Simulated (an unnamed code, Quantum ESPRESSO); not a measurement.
# 1T-SnSSe, 1 layer: the gap along the path at a withheld member of a series

How the rows were computed: Quantum ESPRESSO 7.5, PBE, GBRV ultrasoft. Cell and atoms are first relaxed; each strained cell is then held and the atoms relax in it. A periodic run with 15 Å of vacuum in the starting cell and a dipole correction gives the vacuum levels, and bands follow along a path. The bands are repeated with spin-orbit coupling and fully relativistic files. The series steps biaxial strain.

| biaxial strain | gap along the path (eV) |
| --- | --- |
| -4 % | 0.623 |
| -3 % | 0.706 |
| -1 % | 0.853 |
| 0 % | 0.917 |
| 1 % | 0.981 |
| 2 % | 1.035 |
| 3 % | 1.082 |
| 4 % | 1.118 |

One more run was made and is withheld. What is the gap along the path at −2 %?

**Fit.** The rows at -3 % and -1 % give a slope of (0.853 − (0.706))/(−1 − (−3)) = 0.0735, so a straight line gives 0.779 eV. A parabola through these and the row at -4 % gives 0.783 eV.

**The withheld run.** 0.782 eV. The line misses by −0.003 and the parabola by +0.001 eV. Both misses are under 5 % of the step from the nearer row.

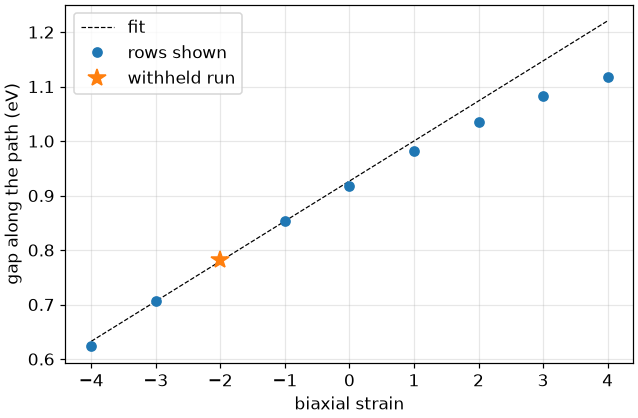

The rows shown, the fit and the withheld run.

Caveats: Semilocal gaps are too small; the 1×1 cell can't ripple over many cells under compression as a free sheet would. These values are without spin-orbit coupling.

Wall times in the study that this comes from, which may hold more runs than are used here (SnSeS, 3 atoms), all on 4 MPI ranks of Arm Neoverse N1, shared host:

| program | run | level | k-mesh | cutoff | runs | wall time |
| --- | --- | --- | --- | --- | --- | --- |
| Quantum ESPRESSO's pw.x | relaxation of atoms | PBE | 12×12×1 | 50 Ry | 9 | 51 s to 4.7 min each |
| Quantum ESPRESSO's pw.x | SCF | PBE | 12×12×1 | 40 Ry | 9 | 90 s to 1.9 min each |
| Quantum ESPRESSO's pp.x | post-processing | PBE | – | – | 9 | 1.4 to 1.5 s each |
| Quantum ESPRESSO's pw.x | bands at fixed density | PBE | – | 40 Ry | 9 | 49 to 54 s each |
| Quantum ESPRESSO's pw.x | SCF | PBE, spin-orbit | 6×6×1 | 78 Ry | 9 | 80 s to 1.9 min each |
| Quantum ESPRESSO's pw.x | bands at fixed density | PBE, spin-orbit | – | 78 Ry | 9 | 3.5 to 5.1 min each |

Each time is that of one step. Some steps read the files of earlier runs, which need not all be listed here.
